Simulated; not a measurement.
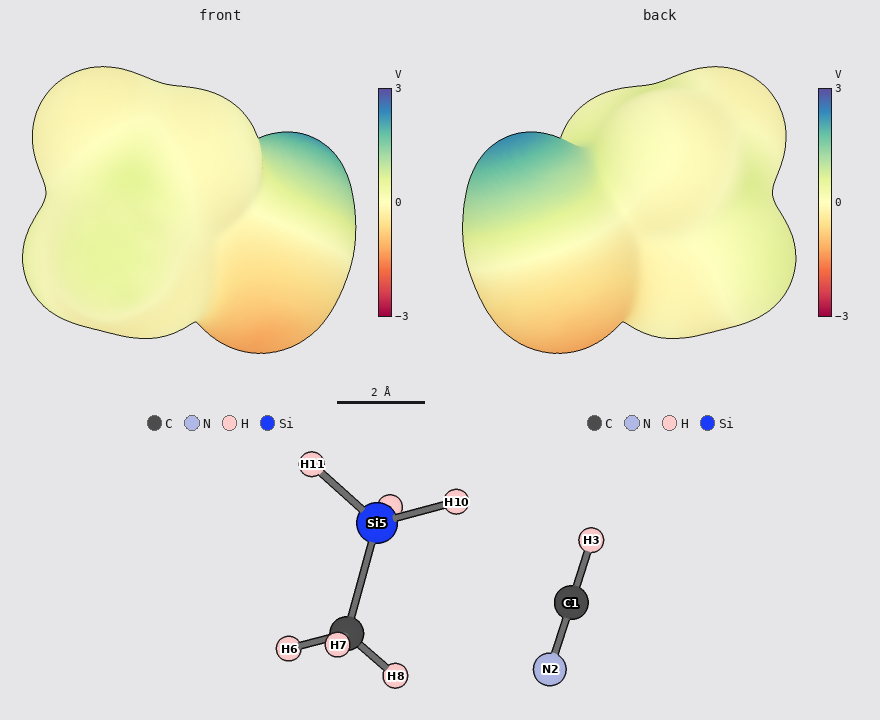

HCN···CH₆Si. The molecular electrostatic potential painted on the density surface at 0.001 e/bohr³, seen from the front and from behind; the colour scale runs from red (negative) to blue (positive). The bare structure is drawn below in the same view.

Geometry: PBE0-D4/def2-TZVP.

All numbers below come from RKS PBE0-D4/def2-TZVPPD.

| atom | x (Å) | y (Å) | z (Å) |
| --- | --- | --- | --- |
| C | -0.1777 | 0.3145 | -2.7020 |
| N | 0.6837 | -0.4288 | -2.5673 |
| H | -0.9818 | 1.0082 | -2.8234 |
| C | 0.8120 | -0.7533 | 1.0830 |
| Si | -0.6047 | 0.4543 | 0.9509 |
| H | 0.4914 | -1.6709 | 1.5812 |
| H | 1.6336 | -0.3225 | 1.6595 |
| H | 1.1854 | -1.0119 | 0.0901 |
| H | -1.7311 | -0.1215 | 0.1636 |
| H | -0.1798 | 1.7100 | 0.2704 |
| H | -1.1309 | 0.8217 | 2.2941 |

Where is the surface potential most negative and most positive?

The most negative region (about −1.2 V) lies over N2, the most positive (about +2.2 V) over H3. N2 is a likely acceptor of a hydrogen bond.

Cost: the PBE0-D4/def2-TZVPPD run behind this (11 atoms in its input) took 1.2 s on 4 threads of AMD EPYC 9R45. Launch command: `dft run in.yaml --threads 4 --pin off --events-out ev --progress --plain --max-ram 9574MiB`. The host was shared, and the program was a development build.
